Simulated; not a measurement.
# 6 CH3OH in a periodic box: molecular dynamics

Aim: see how the packed molecules move, order and perhaps react. The start is relaxed first. Runs: 260 steps of 0.75 fs under a Langevin thermostat at 500 K; 400 steps of 0.5 fs under a Langevin thermostat at 500 K. The molecules were packed at random to 0.882 g/cm³.

Method: DFT PBE+D3(BJ), plane waves, PAW, scalar-relativistic, no spin polarisation.

## 1. The starting structure

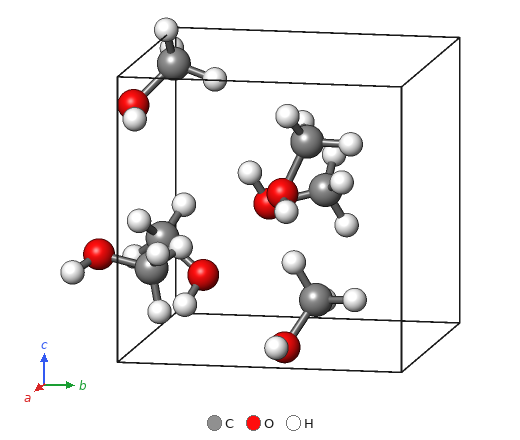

Start, viewed slightly off an axis; carbon grey, oxygen red, hydrogen white. Each atom of the cell is drawn once.

The coordinates stand in the first input below.

## 2. Preparing the start

The input, input.yaml:

```yaml
crystal:
  lattice:
    - [7.125623, 0.0, 0.0]
    - [0.0, 7.125623, 0.0]
    - [0.0, 0.0, 7.125623]
  atoms:
    - { symbol: C, position: [0.8458596, 0.072345, 0.2904964] }
    - { symbol: O, position: [0.8072725, -0.1205428, 0.3248882] }
    - { symbol: H, position: [0.7261987, 0.150375, 0.3450161] }
    - { symbol: H, position: [0.9126492, -0.1922632, 0.2771083] }
    - { symbol: H, position: [0.9727441, 0.1203617, 0.3631894] }
    - { symbol: H, position: [0.8600214, 0.1031832, 0.1403698] }
    - { symbol: C, position: [0.3559226, 0.0106491, 0.3089427] }
    - { symbol: O, position: [0.408967, 0.1649093, 0.1937579] }
    - { symbol: H, position: [0.2541873, 0.0650723, 0.4092814] }
    - { symbol: H, position: [0.4997411, 0.1188666, 0.1033637] }
    - { symbol: H, position: [0.2893944, -0.1022881, 0.2282658] }
    - { symbol: H, position: [0.4751082, -0.0476683, 0.3869391] }
    - { symbol: C, position: [0.4993651, 0.5495848, 0.6898374] }
    - { symbol: O, position: [0.5324621, 0.4691757, 0.5100697] }
    - { symbol: H, position: [0.3595731, 0.5042023, 0.732009] }
    - { symbol: H, position: [0.6566442, 0.5082343, 0.4702674] }
    - { symbol: H, position: [0.6004433, 0.5007542, 0.7951384] }
    - { symbol: H, position: [0.5018154, 0.7034392, 0.6863201] }
    - { symbol: C, position: [0.1456829, 0.5416934, 0.4588397] }
    - { symbol: O, position: [0.1948967, 0.353658, 0.413034] }
    - { symbol: H, position: [0.0946402, 0.6053513, 0.3295256] }
    - { symbol: H, position: [0.2407513, 0.2947249, 0.526855] }
    - { symbol: H, position: [0.0337644, 0.5487182, 0.5642649] }
    - { symbol: H, position: [0.2663145, 0.6230317, 0.5090556] }
    - { symbol: C, position: [0.0207082, 0.9817317, 0.8603486] }
    - { symbol: O, position: [0.0855833, 0.8529495, 0.7222044] }
    - { symbol: H, position: [-0.1251046, 0.9449935, 0.8880749] }
    - { symbol: H, position: [0.2155321, 0.8836906, 0.6957608] }
    - { symbol: H, position: [0.0997287, 0.9708613, 0.9919812] }
    - { symbol: H, position: [0.0258957, 1.1275182, 0.8112676] }
    - { symbol: C, position: [0.0017514, 0.4784748, 0.0468488] }
    - { symbol: O, position: [0.0862289, 0.3850793, -0.1081296] }
    - { symbol: H, position: [-0.1487987, 0.4782924, 0.0201197] }
    - { symbol: H, position: [0.2206408, 0.3839536, -0.0866082] }
    - { symbol: H, position: [0.0278318, 0.4058782, 0.180037] }
    - { symbol: H, position: [0.0489089, 0.6244104, 0.0598307] }
basis:
  ecutwfc: 420.0
kpoints:
  mp_grid: { grid: [1, 1, 1] }
hamiltonian:
  xc: pbe
  dispersion: d3bj
scf:
  occupations: { method: fermi_dirac, width: 0.05 }
  lower_state_search: "off"
relax:
  f_tol: 0.3
  max_steps: 15
  adjacent_minimum: "off"
```

Started as:

```bash
$ dft run input.yaml --threads 1 --pin off --max-ram 3072MiB --backend cpu --events-out ev --progress --plain --runs-dir out
```

Log, cut to the lines that bear on the results:

```text
Warning: RAYON_NUM_THREADS=1 ignored (pool sized by the plan → 1); use --threads N
[...]
Pseudopotentials: kind: paw
Pseudopotential: C, paw, valence charge 4, recommended cutoff 420 eV (normal), C.paw
Pseudopotential: O, paw, valence charge 6, recommended cutoff 420 eV (normal), O.paw
Pseudopotential: H, paw, valence charge 1, recommended cutoff 420 eV (normal), H.paw
Functional definition: PBE
[...]
Crystal: 36 atoms, lattice volume = 361.800 Å³
Basis set: ecut = 420 eV, 7075 PW (Γ), exchange–correlation on 96×96×96 points (8 copies of the dense FFT grid, shifted against one another)
Bands: 78, of which v1, the nominal top of the filled ones, is band 42 counted from 1 (41 counted from 0)
Symmetry: 1 space group operations
Space group: P1 (ITA 1), of the structure as read, at distance tolerance 7.1e-5 Å
k-points: 1
[...]
SCF iter   1: F=—  HF=-5291.786174 eV  |F-HF|=—  |Δ(HF+E_count)|=         —  Δρ=5.23e-3  dr2=1.22e-1  ethr=1.77e-3  ⟨swp⟩=6.0  Hψ=363  notcnv=0  defer=7
[...]
relax step   1: F+E_penalty+E_count = -5291.75678057 eV  Δ(F+E_penalty+E_count) = +0.000e0 eV  max|allowed force component| = 6.498e-1 eV/Å  Δτ_max = 0.0000 Å  (6 SCF iters, dr2 threshold 1.00e-4 eV, accepted)
[...]
relax step   5: F+E_penalty+E_count = -5293.04709245 eV  Δ(F+E_penalty+E_count) = -2.257e-1 eV  max|allowed force component| = 7.138e-1 eV/Å  Δτ_max = 0.1920 Å  (6 SCF iters, dr2 threshold 1.00e-4 eV, accepted)
[...]
relax step   6: F+E_penalty+E_count = -5293.24237641 eV  Δ(F+E_penalty+E_count) = -1.953e-1 eV  max|allowed force component| = 4.392e-1 eV/Å  Δτ_max = 0.1969 Å  (6 SCF iters, dr2 threshold 1.00e-4 eV, accepted)
```

## 3. The log goes on: start relaxed

The log, continued:

```text
preconditioner: auto → Resta (q_TF=auto, 2.139 Å⁻¹)  ε∞=2.2  [insulator: Δε(μ)=4.782 eV  Ē_g=16.398 eV  σ=0.050 eV  W_gap=1.00  n_scr=56 (ndim 8)  ℏωp=17.9 eV  f_vac=0.237  D(μ)=0.00/eV (n_scr^D=0)  ε∞_Penn≈2.2]
relax step   7: F+E_penalty+E_count = -5293.39348995 eV  Δ(F+E_penalty+E_count) = -1.511e-1 eV  max|allowed force component| = 5.070e-1 eV/Å  Δτ_max = 0.1930 Å  (9 SCF iters, accepted)
preconditioner: auto → Resta (q_TF=auto, 2.139 Å⁻¹)  ε∞=2.2  [insulator: Δε(μ)=4.797 eV  Ē_g=16.397 eV  σ=0.050 eV  W_gap=1.00  n_scr=56 (ndim 8)  ℏωp=17.9 eV  f_vac=0.237  D(μ)=0.00/eV (n_scr^D=0)  ε∞_Penn≈2.2]
relax step   8: F+E_penalty+E_count = -5293.53547563 eV  Δ(F+E_penalty+E_count) = -1.420e-1 eV  max|allowed force component| = 3.876e-1 eV/Å  Δτ_max = 0.1939 Å  (6 SCF iters, dr2 threshold 9.73e-5 eV, accepted)
preconditioner: auto → Resta (q_TF=auto, 2.139 Å⁻¹)  ε∞=2.2  [insulator: Δε(μ)=4.742 eV  Ē_g=16.419 eV  σ=0.050 eV  W_gap=1.00  n_scr=56 (ndim 8)  ℏωp=17.9 eV  f_vac=0.235  D(μ)=0.00/eV (n_scr^D=0)  ε∞_Penn≈2.2]
relax step   9: F+E_penalty+E_count = -5293.64406801 eV  Δ(F+E_penalty+E_count) = -1.086e-1 eV  max|allowed force component| = 3.981e-1 eV/Å  Δτ_max = 0.1943 Å  (9 SCF iters, accepted)
preconditioner: auto → Resta (q_TF=auto, 2.139 Å⁻¹)  ε∞=2.2  [insulator: Δε(μ)=4.754 eV  Ē_g=16.433 eV  σ=0.050 eV  W_gap=1.00  n_scr=56 (ndim 8)  ℏωp=17.9 eV  f_vac=0.235  D(μ)=0.00/eV (n_scr^D=0)  ε∞_Penn≈2.2]
relax step  10: F+E_penalty+E_count = -5293.74018680 eV  Δ(F+E_penalty+E_count) = -9.612e-2 eV  max|allowed force component| = 4.142e-1 eV/Å  Δτ_max = 0.1935 Å  (6 SCF iters, dr2 threshold 9.26e-5 eV, accepted)
preconditioner: auto → Resta (q_TF=auto, 2.139 Å⁻¹)  ε∞=2.2  [insulator: Δε(μ)=4.717 eV  Ē_g=16.465 eV  σ=0.050 eV  W_gap=1.00  n_scr=56 (ndim 8)  ℏωp=17.9 eV  f_vac=0.234  D(μ)=0.00/eV (n_scr^D=0)  ε∞_Penn≈2.2]
relax step  11: F+E_penalty+E_count = -5293.82357093 eV  Δ(F+E_penalty+E_count) = -8.338e-2 eV  max|allowed force component| = 2.518e-1 eV/Å  Δτ_max = 0.1928 Å  (6 SCF iters, dr2 threshold 1.00e-4 eV, accepted)
preconditioner: auto → Resta (q_TF=auto, 2.139 Å⁻¹)  ε∞=2.2  [insulator: Δε(μ)=4.711 eV  Ē_g=16.458 eV  σ=0.050 eV  W_gap=1.00  n_scr=56 (ndim 8)  ℏωp=17.9 eV  f_vac=0.233  D(μ)=0.00/eV (n_scr^D=0)  ε∞_Penn≈2.2]
relax step  12: F+E_penalty+E_count = -5293.82357258 eV  Δ(F+E_penalty+E_count) = -1.649e-6 eV  max|allowed force component| = 2.518e-1 eV/Å  Δτ_max = 0.0000 Å  (4 SCF iters, accepted)
preconditioner: auto → Resta (q_TF=auto, 2.139 Å⁻¹)  ε∞=2.2  [insulator: Δε(μ)=4.767 eV  Ē_g=16.497 eV  σ=0.050 eV  W_gap=1.00  n_scr=56 (ndim 8)  ℏωp=17.9 eV  f_vac=0.235  D(μ)=0.00/eV (n_scr^D=0)  ε∞_Penn≈2.2]
relax step  13: F+E_penalty+E_count = -5293.89913589 eV  Δ(F+E_penalty+E_count) = -7.556e-2 eV  max|allowed force component| = 2.462e-1 eV/Å  Δτ_max = 0.1960 Å  (8 SCF iters, accepted)
preconditioner: auto → Resta (q_TF=auto, 2.139 Å⁻¹)  ε∞=2.2  [insulator: Δε(μ)=4.727 eV  Ē_g=16.514 eV  σ=0.050 eV  W_gap=1.00  n_scr=56 (ndim 8)  ℏωp=17.9 eV  f_vac=0.236  D(μ)=0.00/eV (n_scr^D=0)  ε∞_Penn≈2.2]
relax step  14: F+E_penalty+E_count = -5293.95887183 eV  Δ(F+E_penalty+E_count) = -5.974e-2 eV  max|allowed force component| = 2.422e-1 eV/Å  Δτ_max = 0.1951 Å  (9 SCF iters, accepted)
Free energy (F): -5293.958872 eV
Harris-Foulkes:  -5293.958872 eV  (|F-HF|=1.44e-9)
Internal energy: -5293.958872 eV  (E = F + TS)
E sigma→0 (E₀):  -5293.958872 eV
Fermi energy:    0.642960 eV
--- Per-component energies (eV) ---
  E_band       = -731.592505
  E_kinetic    = 1929.868036
  E_local      = -6100.739119  (includes V_loc(G=0)·N_el)
  E_nonlocal   = 491.651897
  E_hartree    = 2208.078483
  E_xc         = -942.723311
  E_vxc        = -1194.162953  (∫ρ·V_xc dr)
  E_paw        = -1560.152524  (= ΣΔE_a)
  E_vpaw       = -274.350566  (= ΣTr[D̂ρ^β])
  E_aug_tail   = -0.017439  (compensation charges beyond the density's cutoff)
  E_ewald      = -1318.556054
  E_disp       = -1.368842  (pairwise vdW)
  E_smearing   = -0.000000  (= −TS)
  E_closure    = -0.000000  (closes the sum)
  Σ components = -5293.958872   (vs F -5293.958872, Δ=0.00e0)
--- Forces (eV/Å), atoms counted from 1 ---
  atom   1  C      0.00584839     0.07074578     0.03398807
  atom   2  O      0.03302623    -0.06136722    -0.05704134
  atom   3  H      0.02688544    -0.01599565    -0.01293888
  atom   4  H     -0.04111333     0.03654802     0.02693265
  atom   5  H     -0.00989751     0.00790583     0.00337298
  atom   6  H     -0.02379195    -0.01797463     0.02025654
  atom   7  C      0.04590883     0.01725775     0.01224099
  atom   8  O     -0.06218727    -0.00367651     0.07635974
  atom   9  H      0.01163367    -0.00754581    -0.00002069
  atom  10  H      0.01428234    -0.00166864    -0.01068185
  atom  11  H      0.01165137     0.01121468     0.01072475
  atom  12  H     -0.05227742    -0.00028244    -0.06151034
  atom  13  C     -0.02095378     0.04155249     0.01668108
  atom  14  O      0.02008068     0.02046467    -0.02499075
  atom  15  H      0.05194468    -0.00780267    -0.03395567
  atom  16  H     -0.04667091     0.02116068     0.01430798
  atom  17  H     -0.01780461     0.00562397    -0.03132776
[...]
  atom  18  H      0.00424376    -0.04362607     0.01901977
  atom  19  C     -0.04069775     0.02409475    -0.05901257
  atom  20  O      0.01941867    -0.00110295     0.03184398
  atom  21  H      0.02770811    -0.00347606     0.03302731
  atom  22  H     -0.00276147     0.00723241     0.00045498
  atom  23  H     -0.01190124    -0.00676360     0.03289946
  atom  24  H     -0.01800800    -0.01866525     0.01038851
  atom  25  C     -0.03643997     0.10498419    -0.19711923
  atom  26  O     -0.14990897     0.13039008     0.08303153
  atom  27  H      0.10295359     0.10648855     0.02055205
  atom  28  H     -0.06687003    -0.08028661     0.03205024
  atom  29  H      0.00978632     0.00002252     0.00181440
  atom  30  H      0.11165749    -0.24224029     0.06042495
  atom  31  C     -0.01035036     0.02829145     0.02079742
  atom  32  O      0.04543486     0.03954860    -0.02810044
  atom  33  H      0.06215898    -0.00714802     0.04128973
  atom  34  H     -0.00964386    -0.08959657    -0.00550768
  atom  35  H      0.02452583     0.02990301    -0.07312082
  atom  36  H     -0.00788835    -0.09416331    -0.00709852
  max |Σ_I F_I| component: 4.71e-5 eV/Å
--- Relaxed structure (14 steps of the walk, 14 accepted, 0 SCFs on fresh bases) ---
  F+E_penalty+E_count = -5293.95887183 eV   max|allowed force component| = 2.422e-1 eV/Å
  atoms:
    - { symbol: C, position: [0.812606958150338, 0.07511408320820903, 0.380747768109417] }
    - { symbol: O, position: [0.7499433763781773, -0.08825731585461961, 0.2782434869996915] }
    - { symbol: H, position: [0.6913002184750177, 0.12699196590319464, 0.4597703865297549] }
    - { symbol: H, position: [0.8561956816118583, -0.13501210672701414, 0.2061067983223562] }
    - { symbol: H, position: [0.9273675324052625, 0.04022421722864357, 0.47725963453114423] }
    - { symbol: H, position: [0.8600932882307701, 0.18619082512625287, 0.2841334455424864] }
    - { symbol: C, position: [0.3071586943532654, -0.017809039583903185, 0.24041882312646812] }
    - { symbol: O, position: [0.43806426578792085, 0.06692401241662058, 0.11431628135133051] }
    - { symbol: H, position: [0.18480747909389197, 0.07439264438035291, 0.24948551754858406] }
    - { symbol: H, position: [0.5609222391469639, 0.010331985145203022, 0.14301905490863107] }
    - { symbol: H, position: [0.2638212955349027, -0.15826453715884492, 0.19103548124720748] }
    - { symbol: H, position: [0.36553162527375466, -0.03120704730923322, 0.383036081149962] }
    - { symbol: C, position: [0.5544874292759809, 0.6024407007839957, 0.6924760715823688] }
    - { symbol: O, position: [0.559673936762722, 0.47963060325075474, 0.5322155614358509] }
    - { symbol: H, position: [0.43062229536921803, 0.5620432864770153, 0.7741557938925032] }
    - { symbol: H, position: [0.6531722454668217, 0.5278132697721457, 0.44504007104102056] }
    - { symbol: H, position: [0.6803678742857978, 0.5836020886554184, 0.7804732749592265] }
    - { symbol: H, position: [0.542162270637447, 0.7504911180987269, 0.6501805999655421] }
    - { symbol: C, position: [0.07826103300916679, 0.5369201361050161, 0.5046818381635918] }
    - { symbol: O, position: [0.19406025313964456, 0.39757164392358074, 0.42507582111031855] }
    - { symbol: H, position: [-0.05982253252117752, 0.5279869959937995, 0.43473549734295025] }
    - { symbol: H, position: [0.32547898663911373, 0.42211296364593814, 0.46248562902332513] }
    - { symbol: H, position: [0.05638832343158675, 0.5146197733684446, 0.6561366561070129] }
    - { symbol: H, position: [0.13265242658904583, 0.6802999205440877, 0.4847121701655769] }
    - { symbol: C, position: [-0.04379068140255301, 0.9674179025637574, 0.8477437615177028] }
    - { symbol: O, position: [0.11989216094788839, 0.9660692057325999, 0.7336854821947655] }
    - { symbol: H, position: [-0.12763425120116467, 0.841845386543015, 0.8146604798969174] }
    - { symbol: H, position: [0.18016715203913952, 1.0887035396806548, 0.7565554688803371] }
    - { symbol: H, position: [-0.006830829913453567, 0.9649213511448971, 0.9982189479274516] }
    - { symbol: H, position: [-0.1325586300370598, 1.093479528999141, 0.822425591413335] }
    - { symbol: C, position: [0.11769445455629457, 0.4350399050386696, -0.007118220747874458] }
    - { symbol: O, position: [0.23870128571171675, 0.31284018232278676, -0.11093810479775877] }
    - { symbol: H, position: [-0.02792915685197965, 0.4154881975494649, -0.05657327391436503] }
    - { symbol: H, position: [0.3274839383184392, 0.25269036329874034, -0.023628573711715884] }
    - { symbol: H, position: [0.1263692511928086, 0.40609282530110175, 0.14473750403156913] }
    - { symbol: H, position: [0.15644391011243106, 0.5836607244313843, -0.03113930684668726] }
```

It took 29 s on 1 thread of Arm Neoverse V2, shared host; peak memory 0.38 GiB.

The steps of the relaxation:

```tsv
step	energy from step 1 (eV/cell)	largest force component (eV/Å)
1	0.0000	0.6498
2	-0.5996	0.8206
3	-0.8397	1.4370
4	-1.0646	1.0502
5	-1.2903	0.7138
6	-1.4856	0.4392
7	-1.6367	0.5070
8	-1.7787	0.3876
9	-1.8873	0.3981
10	-1.9834	0.4142
11	-2.0668	0.2518
12	-2.0668	0.2518
13	-2.1424	0.2462
14	-2.2021	0.2422
```

Step 1 is the start. Step 12 solves the same geometry again.

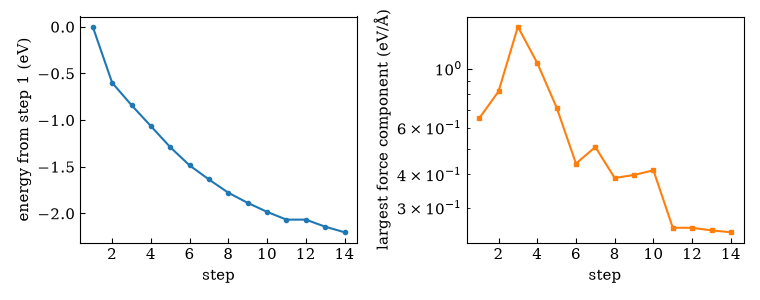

Energy and largest force along the relaxation.

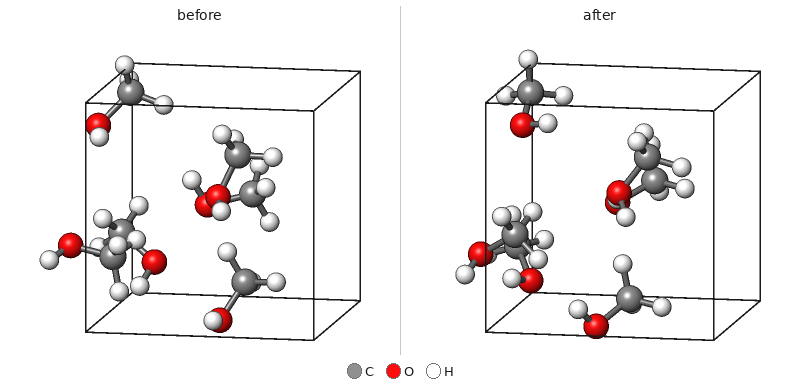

Before and after, at one scale. Each atom of the cell is drawn once.

Largest move: H28, 1.54 Å.

## 4. Run 1

260 steps of 0.75 fs under a Langevin thermostat at 500 K, from the relaxed start. H is given a mass of 2.014 u.

The input, input.yaml:

```yaml
crystal:
  lattice:
    - [7.125623, 0.0, 0.0]
    - [0.0, 7.125623, 0.0]
    - [0.0, 0.0, 7.125623]
  atoms:
    - { symbol: C, position: [0.81260696, 0.07511408, 0.38074777] }
    - { symbol: O, position: [0.74994338, -0.08825732, 0.27824349] }
    - { symbol: H, position: [0.69130022, 0.12699197, 0.45977039] }
    - { symbol: H, position: [0.85619568, -0.13501211, 0.2061068] }
    - { symbol: H, position: [0.92736753, 0.04022422, 0.47725963] }
    - { symbol: H, position: [0.86009329, 0.18619083, 0.28413345] }
    - { symbol: C, position: [0.30715869, -0.01780904, 0.24041882] }
    - { symbol: O, position: [0.43806427, 0.06692401, 0.11431628] }
    - { symbol: H, position: [0.18480748, 0.07439264, 0.24948552] }
    - { symbol: H, position: [0.56092224, 0.01033199, 0.14301905] }
    - { symbol: H, position: [0.2638213, -0.15826454, 0.19103548] }
    - { symbol: H, position: [0.36553163, -0.03120705, 0.38303608] }
    - { symbol: C, position: [0.55448743, 0.6024407, 0.69247607] }
    - { symbol: O, position: [0.55967394, 0.4796306, 0.53221556] }
    - { symbol: H, position: [0.4306223, 0.56204329, 0.77415579] }
    - { symbol: H, position: [0.65317225, 0.52781327, 0.44504007] }
    - { symbol: H, position: [0.68036787, 0.58360209, 0.78047327] }
    - { symbol: H, position: [0.54216227, 0.75049112, 0.6501806] }
    - { symbol: C, position: [0.07826103, 0.53692014, 0.50468184] }
    - { symbol: O, position: [0.19406025, 0.39757164, 0.42507582] }
    - { symbol: H, position: [-0.05982253, 0.527987, 0.4347355] }
    - { symbol: H, position: [0.32547899, 0.42211296, 0.46248563] }
    - { symbol: H, position: [0.05638832, 0.51461977, 0.65613666] }
    - { symbol: H, position: [0.13265243, 0.68029992, 0.48471217] }
    - { symbol: C, position: [-0.04379068, 0.9674179, 0.84774376] }
    - { symbol: O, position: [0.11989216, 0.96606921, 0.73368548] }
    - { symbol: H, position: [-0.12763425, 0.84184539, 0.81466048] }
    - { symbol: H, position: [0.18016715, 1.08870354, 0.75655547] }
    - { symbol: H, position: [-0.00683083, 0.96492135, 0.99821895] }
    - { symbol: H, position: [-0.13255863, 1.09347953, 0.82242559] }
    - { symbol: C, position: [0.11769445, 0.43503991, -0.00711822] }
    - { symbol: O, position: [0.23870129, 0.31284018, -0.1109381] }
    - { symbol: H, position: [-0.02792916, 0.4154882, -0.05657327] }
    - { symbol: H, position: [0.32748394, 0.25269036, -0.02362857] }
    - { symbol: H, position: [0.12636925, 0.40609283, 0.1447375] }
    - { symbol: H, position: [0.15644391, 0.58366072, -0.03113931] }
basis:
  ecutwfc: 420.0
kpoints:
  mp_grid: { grid: [1, 1, 1] }
hamiltonian:
  xc: pbe
  dispersion: d3bj
scf:
  occupations: { method: fermi_dirac, width: 0.05 }
  lower_state_search: "off"
md:
  timestep: 0.75
  n_steps: 260
  ensemble: nvt_langevin
  temperature: 500.0
  initial_velocities: maxwell_boltzmann
  seed: 616499
  friction: 0.02
  masses: [{ species: H, mass: 2.014 }]
```

Started as:

```bash
$ dft run input.yaml --threads 1 --pin off --max-ram 3072MiB --backend cpu --events-out ev --progress --plain --runs-dir out
```

Log, cut to the lines that bear on the results:

```text
Warning: md: disabling space-group detection — thermal motion breaks the input geometry's symmetry, so no spatial operation reduces the k-mesh or symmetrises the density; time reversal is kept, so that k and −k are solved as one point where they differ and the mesh holds both, and exact [...]
Warning: RAYON_NUM_THREADS=1 ignored (pool sized by the plan → 1); use --threads N
[...]
[... 3 set-up lines as earlier in the session ...]
[...]
Bands: 78, of which v1, the nominal top of the filled ones, is band 42 counted from 1 (41 counted from 0)
[... 1 set-up line as earlier in the session ...]
k-points: 1
[...]
SCF iter   1: F=—  HF=-5293.976314 eV  |F-HF|=—  |Δ(HF+E_count)|=         —  Δρ=4.39e-3  dr2=7.84e-2  ethr=1.77e-3  ⟨swp⟩=6.0  Hψ=360  notcnv=0  defer=6
[...]
md step     0: t =     0.00 fs  T =   486.1 K  F+E_penalty+E_count = -5293.95887184 eV  E_kin = 2.262050 eV  (8 SCF iters)
[...]
md step     4: t =     3.00 fs  T =   353.7 K  F+E_penalty+E_count = -5293.36700111 eV  E_kin = 1.645742 eV  (8 SCF iters)
md step     5: t =     3.75 fs  T =   340.0 K  F+E_penalty+E_count = -5293.27202009 eV  E_kin = 1.582127 eV  (6 SCF iters)
```

## 5. The log goes on: dynamics from the start

The log, continued, cut to the lines that bear on the results:

```text
md step     6: t =     4.50 fs  T =   323.0 K  F+E_penalty+E_count = -5293.23243044 eV  E_kin = 1.503081 eV  (6 SCF iters)
[...]
md step    22: t =    16.50 fs  T =   371.4 K  F+E_penalty+E_count = -5292.94757028 eV  E_kin = 1.728216 eV  (6 SCF iters)
[...]
md step    38: t =    28.50 fs  T =   309.5 K  F+E_penalty+E_count = -5292.43211272 eV  E_kin = 1.440113 eV  (7 SCF iters)
[...]
  atom   3  H     -0.72167757    -0.76955202     0.42072560
  atom   4  H     -0.50197339     0.82543045     0.37535174
  atom   5  H      0.96325253     0.12590490    -0.17915048
  atom   6  H      0.27193952    -0.44170284    -0.88490146
  atom   7  C      0.17518219    -1.85410680    -3.50757874
  atom   8  O     -0.22336913     1.66310216    -0.85364814
[...]
--- MD trajectory: 260 steps, t = 0.0 → 195.0 fs ---
  final state: T = 414.1 K   F+E_penalty+E_count = -5292.16324462 eV   E_kin = 1.926732 eV
```

Wall time 7.1 min (1 thread of Arm Neoverse V2, shared host); peak memory 0.39 GiB.

(Continued in part 2 of 3.)
